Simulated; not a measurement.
# MoWO4: random occupations of a lattice, part 2 of 4

This session takes MoWO4 and sets out to place the elements on a lattice in several ways and compare the relaxed cells.

DFT PBE, scalar-relativistic, plane waves, PAW. Earlier steps stand in the parts before.

### Step 3. The log goes on: elements placed on the rutile lattice with unlike neighbours

Output, continued:

```text
SCF iter   1: F=—  HF=-52835.940575 eV  |F-HF|=—  |Δ(HF+E_count)|=         —  Δρ=6.61e-4  dr2=9.65e-5  ethr=8.24e-8  ⟨swp⟩=4.0  Hψ=5683  notcnv=0
preconditioner: auto → LDOS  [metal: Δε(μ)=0.090 eV  Ē_g=10.612 eV  σ=0.100 eV  W_gap=0.43  n_scr=56 (ndim 8)  ℏωp=27.2 eV  f_vac=0.053  D(μ)=7.30/eV (n_scr^D=56)  β→1.0]
SCF iter   2: F=—  HF=-52835.941921 eV  |F-HF|=—  |Δ(HF+E_count)|=   1.35e-3  Δρ=1.04e-4  dr2=1.36e-5  ethr=6.18e-8  ⟨swp⟩=2.0  Hψ=1352  notcnv=0
SCF iter   3: F=—  HF=-52835.942018 eV  |F-HF|=—  |Δ(HF+E_count)|=   9.69e-5  Δρ=4.90e-5  dr2=3.04e-6  ethr=8.69e-9  ⟨swp⟩=2.0  Hψ=1350  notcnv=0
SCF iter   4: F=—  HF=-52835.942017 eV  |F-HF|=—  |Δ(HF+E_count)|=   5.66e-7  Δρ=8.95e-6  dr2=1.02e-7  ethr=1.95e-9  ⟨swp⟩=2.0  Hψ=1288  notcnv=0
SCF iter   5: F=-52835.942017 eV  HF=-52835.942017 eV  |F-HF|=2.04e-9  |Δ(HF+E_count)|=   2.01e-8  Δρ=1.73e-6  dr2=3.74e-9  ethr=4.15e-12  ⟨swp⟩=4.8  Hψ=3812  notcnv=0
SCF 7 converged in 5 iterations: F = -52835.942017 eV  dr2 = 3.74e-9
relax step   7: F+E_penalty+E_count = -52835.94201706 eV  Δ(F+E_penalty+E_count) = -2.597e-2 eV  max|allowed force component| = 3.287e-2 eV/Å  Δτ_max = 0.0000 Å  P = +0.213 GPa  Ω = 201.426 Å³  stress off target by 5.45e-1 GPa  SCF on the basis re-selected at this cell (its energy is not comparable with the rows above)  (5 SCF iters)
basis re-selected at this cell: Δ(F+E_penalty+E_count) = -2.597e-2 eV, ΔP = +0.125 GPa vs the last step (what re-selecting the basis moved, of the pressure what is left beyond the Pulay correction that the steps carried, after the strain that the cell walked since its last selection, with what the two solves' SCF thresholds leave and, on support functions, any second-order correction that the steps lacked; it is no measure of the basis error at this ecutwfc). The dense FFT grid was sized anew with the basis: this SCF ran on 40×40×54 points, the steps before it on 40×40×50, so part of this shift can come from that change (see relax.cell in the input reference). This SCF's stress stands 5.45e-1 GPa from its target on what of the cell is left free (relax.cell.stress_tol is 3.00e-1 GPa) and its largest allowed force component is 3.29e-2 eV/Å (relax.f_tol is 4.00e-2 eV/Å): not within both, so this SCF does not close the relaxation
Crystal: 18 atoms, lattice volume = 201.472 Å³
Basis set: ecut = 420 eV, 3947 PW (Γ), exchange–correlation on 80×80×108 points (8 copies of the dense FFT grid, shifted against one another)
iter 1 solved again at ethr=1.49e-6 eV; its pass at ethr=3.10e-3 eV (dr2=2.32e-3 eV) is discarded
SCF iter   1: F=—  HF=-52835.943516 eV  |F-HF|=—  |Δ(HF+E_count)|=         —  Δρ=8.83e-4  dr2=2.51e-3  ethr=1.49e-6  ⟨swp⟩=3.0  Hψ=3770  notcnv=0
preconditioner: auto → LDOS  [metal: Δε(μ)=0.088 eV  Ē_g=10.605 eV  σ=0.100 eV  W_gap=0.41  n_scr=56 (ndim 8)  ℏωp=27.2 eV  f_vac=0.054  D(μ)=7.18/eV (n_scr^D=56)  β→1.0]
SCF iter   2: F=—  HF=-52835.943292 eV  |F-HF|=—  |Δ(HF+E_count)|=   2.24e-4  Δρ=3.97e-4  dr2=4.76e-4  ethr=1.49e-6  ⟨swp⟩=2.0  Hψ=1244  notcnv=0
SCF iter   3: F=—  HF=-52835.943365 eV  |F-HF|=—  |Δ(HF+E_count)|=   7.29e-5  Δρ=1.32e-4  dr2=6.63e-5  ethr=3.05e-7  ⟨swp⟩=2.0  Hψ=1379  notcnv=0
SCF iter   4: F=—  HF=-52835.943358 eV  |F-HF|=—  |Δ(HF+E_count)|=   6.67e-6  Δρ=4.92e-5  dr2=6.54e-6  ethr=4.25e-8  ⟨swp⟩=1.3  Hψ=878  notcnv=0
SCF iter   5: F=—  HF=-52835.943357 eV  |F-HF|=—  |Δ(HF+E_count)|=   7.98e-7  Δρ=1.75e-5  dr2=1.03e-6  ethr=4.19e-9  ⟨swp⟩=2.4  Hψ=1321  notcnv=0
SCF iter   6: F=-52835.943357 eV  HF=-52835.943357 eV  |F-HF|=6.62e-8  |Δ(HF+E_count)|=   9.48e-8  Δρ=5.52e-6  dr2=8.17e-8  ethr=4.77e-10  ⟨swp⟩=7.1  Hψ=3320  notcnv=0
SCF 8 converged in 6 iterations: F = -52835.943357 eV  dr2 = 8.17e-8
relax step   8: F+E_penalty+E_count = -52835.94335702 eV  Δ(F+E_penalty+E_count) = -1.340e-3 eV  max|allowed force component| = 1.043e-2 eV/Å  Δτ_max = 0.0043 Å  P = +0.043 GPa  Ω = 201.472 Å³  energy of the carried Pulay correction = -1.448e-4 eV  (6 SCF iters, dr2 threshold 7.43e-7 eV, accepted)
iter 1 solved again at ethr=1.83e-8 eV; its pass at ethr=3.10e-3 eV (dr2=2.85e-5 eV) is discarded
SCF iter   1: F=—  HF=-52835.943101 eV  |F-HF|=—  |Δ(HF+E_count)|=         —  Δρ=7.77e-5  dr2=4.24e-7  ethr=1.83e-8  ⟨swp⟩=4.0  Hψ=6310  notcnv=0
preconditioner: auto → LDOS  [metal: Δε(μ)=0.088 eV  Ē_g=10.604 eV  σ=0.100 eV  W_gap=0.41  n_scr=56 (ndim 8)  ℏωp=27.2 eV  f_vac=0.054  D(μ)=7.22/eV (n_scr^D=56)  β→1.0]
SCF iter   2: F=—  HF=-52835.943381 eV  |F-HF|=—  |Δ(HF+E_count)|=   2.80e-4  Δρ=4.82e-6  dr2=4.77e-8  ethr=2.72e-10  ⟨swp⟩=2.0  Hψ=1514  notcnv=0
SCF iter   3: F=—  HF=-52835.943381 eV  |F-HF|=—  |Δ(HF+E_count)|=   1.19e-9  Δρ=3.53e-6  dr2=3.05e-8  ethr=4.15e-12  ⟨swp⟩=8.2  Hψ=3565  notcnv=0
SCF iter   4: F=-52835.943381 eV  HF=-52835.943381 eV  |F-HF|=1.65e-9  |Δ(HF+E_count)|=   4.42e-9  Δρ=9.10e-7  dr2=2.24e-9  ethr=4.15e-12  ⟨swp⟩=3.0  Hψ=3194  notcnv=0
SCF 9 converged in 4 iterations: F = -52835.943381 eV  dr2 = 2.24e-9
relax step   9: F+E_penalty+E_count = -52835.94338138 eV  Δ(F+E_penalty+E_count) = -2.436e-5 eV  max|allowed force component| = 1.054e-2 eV/Å  Δτ_max = 0.0000 Å  P = +0.045 GPa  Ω = 201.472 Å³  stress off target by 6.39e-2 GPa  SCF on the basis re-selected at this cell (its energy is not comparable with the rows above)  (4 SCF iters)
basis re-selected at this cell: Δ(F+E_penalty+E_count) = -2.436e-5 eV, ΔP = +0.002 GPa vs the last step (what re-selecting the basis moved, of the pressure what is left beyond the Pulay correction that the steps carried, after the strain that the cell walked since its last selection, with what the two solves' SCF thresholds leave and, on support functions, any second-order correction that the steps lacked; it is no measure of the basis error at this ecutwfc). This SCF's stress stands 6.39e-2 GPa from its target on what of the cell is left free (relax.cell.stress_tol is 3.00e-1 GPa) and its largest allowed force component is 1.05e-2 eV/Å (relax.f_tol is 4.00e-2 eV/Å): within both
SCF converged after 4 iterations
Free energy (F): -52835.943381 eV
Harris-Foulkes:  -52835.943381 eV  (|F-HF|=1.65e-9)
Internal energy: -52835.907291 eV  (E = F + TS)
E sigma→0 (E₀):  -52835.925336 eV
Entropy (-TS):   -0.036091 eV (-2.005 meV/atom)
Fermi energy:    13.461567 eV
--- Per-component energies (eV) ---
  E_band       = -979.945051
  E_kinetic    = 4768.376183
  E_local      = -10013.812513  (includes V_loc(G=0)·N_el)
  E_nonlocal   = 999.989663
  E_hartree    = 3509.326389
  E_xc         = -2227.988129
  E_vxc        = -2521.921336  (∫ρ·V_xc dr)
  E_paw        = -37185.666278  (= ΣΔE_a)
  E_vpaw       = -1231.258918  (= ΣTr[D̂ρ^β])
  E_aug_tail   = 0.029432  (compensation charges beyond the density's cutoff)
  E_ewald      = -12686.162038
  E_smearing   = -0.036091  (= −TS)
  E_closure    = 0.000000  (closes the sum)
  Σ components = -52835.943381   (vs F -52835.943381, Δ=0.00e0)
--- Forces (eV/Å), atoms counted from 1 ---
  atom   1  O      0.00303913     0.00335147    -0.00712021
  atom   2  O     -0.00559652    -0.00601217     0.00158759
  atom   3  O      0.00071725     0.00026486     0.00017668
  atom   4  O     -0.00585175    -0.00280223    -0.00193287
  atom   5  O      0.00172430     0.00211429    -0.00134833
  atom   6  O      0.00447430     0.00609375    -0.00267609
  atom   7  O      0.00656808    -0.00322740    -0.00231930
  atom   8  O     -0.00000338    -0.00433870    -0.00431516
  atom   9  O      0.00438735    -0.00624298     0.00079184
  atom  10  O     -0.00413691     0.00799807    -0.00263929
  atom  11  O     -0.00473810    -0.00012434    -0.00382904
  atom  12  O     -0.00632156     0.00424488     0.00155699
  atom  13  Mo     0.00482829     0.00437671     0.00663311
  atom  14  Mo    -0.00077623    -0.00376794     0.00938960
  atom  15  Mo     0.00596845     0.00556834     0.00846519
  atom  16  W      0.00051361    -0.00236547    -0.00569269
  atom  17  W     -0.00918150    -0.00881034     0.01054157
  atom  18  W      0.00438678     0.00367899    -0.00725775
  max |Σ_I F_I| component: 1.18e-5 eV/Å
--- Stress (GPa, compression-positive) ---
        0.042435      -0.001916      -0.001389
       -0.001916       0.063710      -0.001288
       -0.001389      -0.001288       0.027763
  P = ⅓ Tr σ = 0.0446 GPa (0.446 kbar)
--- Band table (eV; the first three rows and the last of 9) ---
  k-point 0: bands = ["-62.0451", "-62.0129", "-62.0009", "-48.6628", "-48.6080", "-48.5910", "-26.5739", "-26.4520", "-26.4025", "-26.3987", "-26.3280", "-26.2535", "-26.1940", "-26.1797", "-26.1581", "-23.0509", "-22.9019", "-22.8471", "-22.8397", "-22.7665", "-22.7388", "-22.6984", "-22.6559", "-22.4636", "-7.1526", "-6.4218", "-6.3489", "-6.1892", "-6.0815", "-5.9314", "-5.8109", "-5.7272", "-5.6889", "-5.6418", "-5.5227", "-5.4788", "4.7928", "4.9387", "5.5577", "5.6813", "5.7519", "5.7621", "6.0081", "6.1097", "6.2785", "6.4708", "6.5007", "6.8760", "7.0167", "7.1673", "7.1806", "7.2751", "7.3680", "7.5042", "7.7994", "8.0722", "8.5319", "8.6063", "8.6639", "8.7472", "8.9897", "9.1133", "9.2588", "9.3452", "9.6130", "9.6803", "9.8020", "9.9996", "10.0639", "10.1103", "10.3682", "10.8210", "11.3165", "11.6434", "13.0681", "13.2027", "13.2334", "13.3368", "13.3808", "13.4687", "14.1957", "14.3509", "14.4245", "14.5013", "14.5538", "14.7708", "15.6264", "16.1675", "16.4120", "16.6775", "16.6794", "16.8981", "17.9145", "17.9450", "18.1175", "18.2120"]
  k-point 1: bands = ["-62.0451", "-62.0129", "-62.0009", "-48.6626", "-48.6080", "-48.5911", "-26.5590", "-26.4517", "-26.4025", "-26.3984", "-26.3230", "-26.2540", "-26.1990", "-26.1808", "-26.1734", "-23.0704", "-22.9024", "-22.8392", "-22.8367", "-22.7747", "-22.7351", "-22.6980", "-22.6597", "-22.4450", "-6.9708", "-6.3773", "-6.3068", "-6.2549", "-6.1990", "-6.0396", "-5.9071", "-5.8316", "-5.6958", "-5.5674", "-5.4794", "-5.3920", "5.0169", "5.3333", "5.3986", "5.4310", "5.5810", "5.8219", "6.0041", "6.1282", "6.1996", "6.2469", "6.4768", "6.9993", "7.1938", "7.2942", "7.4164", "7.5679", "7.7201", "7.8123", "8.0194", "8.1078", "8.2674", "8.4727", "8.5206", "8.5887", "8.5911", "8.7203", "8.9573", "9.0232", "9.5304", "9.6364", "9.7360", "9.8523", "10.0441", "10.0975", "10.1804", "10.5595", "11.5616", "11.6821", "12.5972", "13.0675", "13.2003", "13.4850", "14.0285", "14.2917", "14.5293", "14.6725", "14.7868", "14.9152", "15.0913", "15.1737", "15.3427", "15.5311", "15.7978", "16.0966", "16.8566", "16.9404", "17.0537", "17.4017", "17.9952", "18.0788"]
  k-point 2: bands = ["-62.0451", "-62.0129", "-62.0009", "-48.6628", "-48.6080", "-48.5909", "-26.5882", "-26.4514", "-26.4031", "-26.3986", "-26.3259", "-26.2529", "-26.1980", "-26.1800", "-26.1408", "-23.0312", "-22.9032", "-22.8388", "-22.8375", "-22.7760", "-22.7417", "-22.6981", "-22.6584", "-22.4821", "-6.7765", "-6.4818", "-6.3777", "-6.2873", "-6.2561", "-6.0596", "-5.9114", "-5.8204", "-5.7368", "-5.6904", "-5.3557", "-5.2544", "5.1798", "5.3707", "5.4537", "5.5139", "5.6029", "5.6885", "5.8177", "5.8753", "6.2746", "6.5095", "6.7197", "6.7945", "6.8893", "7.1397", "7.3004", "7.3426", "7.5547", "7.9211", "8.2377", "8.3896", "8.4902", "8.5839", "8.6275", "8.7849", "8.8283", "8.9770", "9.0120", "9.0809", "9.1116", "9.2449", "9.6636", "9.8183", "9.9090", "9.9988", "10.1101", "10.5739", "12.2092", "12.2903", "12.5316", "12.6226", "12.6971", "12.9391", "13.2444", "14.2876", "14.3578", "14.4541", "14.5026", "14.7087", "14.9235", "15.2218", "15.4439", "16.1370", "16.8417", "16.8936", "17.0040", "17.1688", "17.2567", "17.4809", "17.7124", "18.0157"]
  k-point 8: bands = ["-62.0451", "-62.0129", "-62.0009", "-48.6627", "-48.6080", "-48.5910", "-26.5741", "-26.4518", "-26.4028", "-26.3991", "-26.3244", "-26.2533", "-26.1982", "-26.1795", "-26.1574", "-23.0515", "-22.9029", "-22.8394", "-22.8381", "-22.7745", "-22.7381", "-22.6978", "-22.6589", "-22.4630", "-6.7889", "-6.4783", "-6.3415", "-6.2650", "-6.1859", "-6.1299", "-5.8360", "-5.8024", "-5.6818", "-5.6606", "-5.5564", "-5.3088", "4.8677", "5.3517", "5.4766", "5.5819", "5.6312", "5.7483", "5.7907", "6.1886", "6.6667", "6.8100", "6.8588", "6.9141", "7.0752", "7.1547", "7.3712", "7.5074", "7.5597", "7.6956", "7.9237", "8.0605", "8.2997", "8.4355", "8.4893", "8.5429", "8.7561", "8.7878", "9.0533", "9.1195", "9.2222", "9.3921", "9.5760", "9.7085", "9.7582", "9.8650", "9.9346", "10.2132", "11.5693", "11.9122", "12.8537", "13.0646", "13.2838", "13.3784", "13.9931", "14.3001", "14.3352", "14.5198", "14.8558", "14.9775", "15.1555", "15.1973", "15.4747", "15.7137", "16.2142", "16.4274", "16.8008", "16.9653", "17.0773", "17.6523", "17.7974", "18.0543"]
--- Relaxed structure (7 steps of the walk, 6 accepted, 2 SCFs on fresh bases) ---
  F+E_penalty+E_count = -52835.94338138 eV   max|allowed force component| = 1.054e-2 eV/Å   (the final SCF, on the basis selected at the relaxed cell)
  cell:  # Å, volume = 201.4719 Å³
    - [-0.003304907877493346, -4.963677127271815, 2.72645325751975]
    - [-4.964351700955162, -0.003315499873809154, 2.7264369621407925]
    - [-4.966463110367609, -4.965767352691631, -2.7245845152759665]
  atoms:
    - { symbol: O, position: [0.23958173902974866, 0.23922886213681788, 0.4734711755836942] }
    - { symbol: O, position: [0.5699599183034131, 0.5696536538145682, 0.14872102308217994] }
    - { symbol: O, position: [0.9090084024575418, 0.9087096781989601, 0.8112466569736626] }
    - { symbol: O, position: [0.09471973695698155, 0.09424128595457058, 0.18946965639304855] }
    - { symbol: O, position: [0.42655950553990557, 0.4261750715947717, 0.8554865188096541] }
    - { symbol: O, position: [0.7627226215776247, 0.7623037456266315, 0.5209585807634765] }
    - { symbol: O, position: [0.6176350784092961, 0.05464113360353015, 0.163419360697299] }
    - { symbol: O, position: [0.9493060678047355, 0.3795961105540848, 0.8358608899888966] }
    - { symbol: O, position: [0.27856531552601904, 0.72233257874035, 0.5002223456103568] }
    - { symbol: O, position: [0.05498424689325507, 0.6172601434718844, 0.16339861736292788] }
    - { symbol: O, position: [0.37992113394005256, 0.9489476662018991, 0.8358390782459959] }
    - { symbol: O, position: [0.7226567842556109, 0.27819655211683664, 0.5001987198105179] }
    - { symbol: Mo, position: [0.33534920979481714, 0.33501238829822416, 0.6655940060270236] }
    - { symbol: Mo, position: [0.66425628957296, 0.6639328234706721, 0.3368271839027569] }
    - { symbol: Mo, position: [0.6650947517434175, 0.6647700597032273, 0.8353903784743102] }
    - { symbol: W, position: [1.0016420478663746, 0.0013170245536651137, -0.00222579191278488] }
    - { symbol: W, position: [0.33851528363736805, 0.3381757594822653, 0.16185502570421448] }
    - { symbol: W, position: [0.9972815979908802, 0.996946756277042, 0.502964011582772] }
```

Run time: 17 s. Hardware: 4 threads of AMD EPYC 9R45 (Zen 5), shared host; peak memory 0.84 GiB.

Step by step:

```
step  energy from step 1 (eV/cell)  largest force component (eV/Å)  pressure (GPa)  volume (Å³)
   1                        0.0000                          1.5812           -6.89       212.72
   2                       -2.0026                          1.0365           -2.36       206.84
   3                       -3.4180                          0.2883           -1.65       203.59
  4x                       -3.3837                          0.4481            3.07       198.84
   5                       -3.5955                          0.3376            0.20       201.33
   6                       -3.6022                          0.0331            0.09       201.43
   7                       -3.6282                          0.0329            0.21       201.43
   8                       -3.6295                          0.0104            0.04       201.47
   9                       -3.6296                          0.0105            0.04       201.47
```

Step 1 is the start. Steps 7, 9 repeat the geometry before on a plane-wave basis chosen anew for that cell, so the energy can jump there without any move; the table keeps such jumps. 1 step was tried and not accepted (4; marked x where the table lists them).

| input's cell | before | after | change |
| --- | --- | --- | --- |
| a (Å) | 5.699 | 5.663 | -0.6 % |
| b (Å) | 5.699 | 5.664 | -0.6 % |
| c (Å) | 7.437 | 7.533 | +1.3 % |
| α (°) | 71.87 | 66.16 | -5.71° |
| β (°) | 71.87 | 66.17 | -5.70° |
| γ (°) | 72.72 | 76.54 | +3.82° |
| volume (Å³/atom) | 11.82 | 11.19 | -5.3 % |

The largest move, 0.20 Å, apart from the change of the cell, is shared by several atoms, O7 among them.

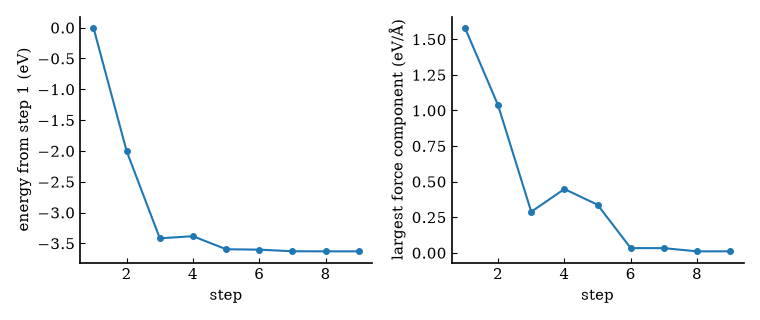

How energy and force went from step to step.

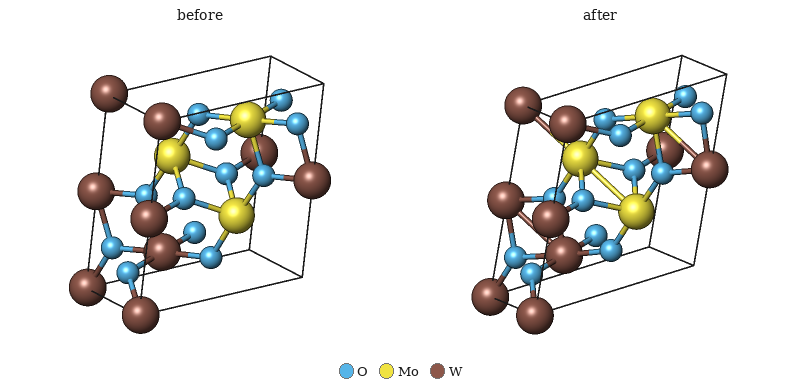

Before and after, at one scale, seen slightly off an axis. One cell is drawn; atoms on the faces stand again on the opposite ones.

[end of part 2 of 4]
